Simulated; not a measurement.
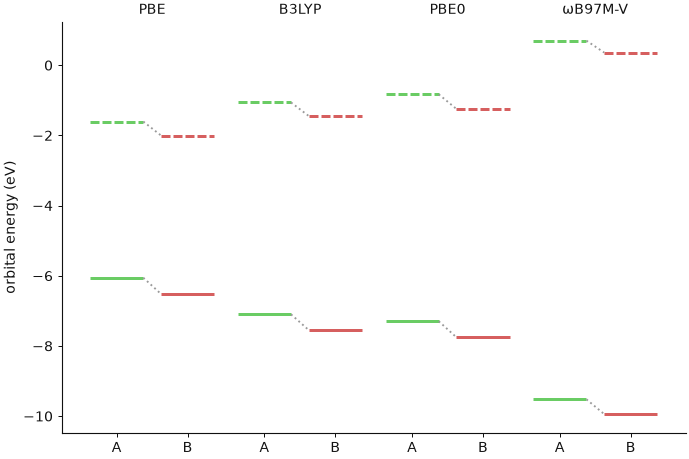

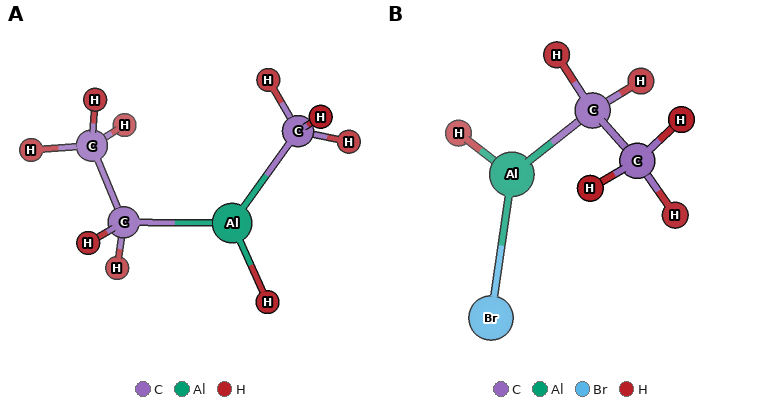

One change: A, C₃H₉Al (SMILES C[CH2][AlH][CH3]), becomes B, C₂H₆AlBr (SMILES C[CH2][AlH][Br]). CH₃ on Al is replaced by Br. HOMO (solid) and LUMO (dashed) computed in def2-TZVPP at PBE0-D4/def2-TZVP geometries, both minima by their frequencies, gas phase. Empty levels above zero depend strongly on the basis.

What does the change do to HOMO and LUMO?

Answer. PBE: the HOMO falls by 0.46 eV, the LUMO falls by 0.40 eV, and the separation goes from 4.45 to 4.52 eV. B3LYP: the HOMO falls by 0.45 eV, the LUMO falls by 0.39 eV, and the separation goes from 6.04 to 6.10 eV. PBE0: the HOMO falls by 0.46 eV, the LUMO falls by 0.42 eV, and the separation goes from 6.47 to 6.51 eV. ωB97M-V: the HOMO falls by 0.42 eV, the LUMO falls by 0.34 eV, and the separation goes from 10.22 to 10.30 eV.

Do the functionals agree on the effect?

Answer. They agree on the direction for both levels; the HOMO shift lies between −0.46 and −0.42 eV and the LUMO shift between −0.42 and −0.34 eV, while the separations themselves differ by up to 5.8 eV between functionals.

Known limits of this run: one conformer of each flexible molecule.
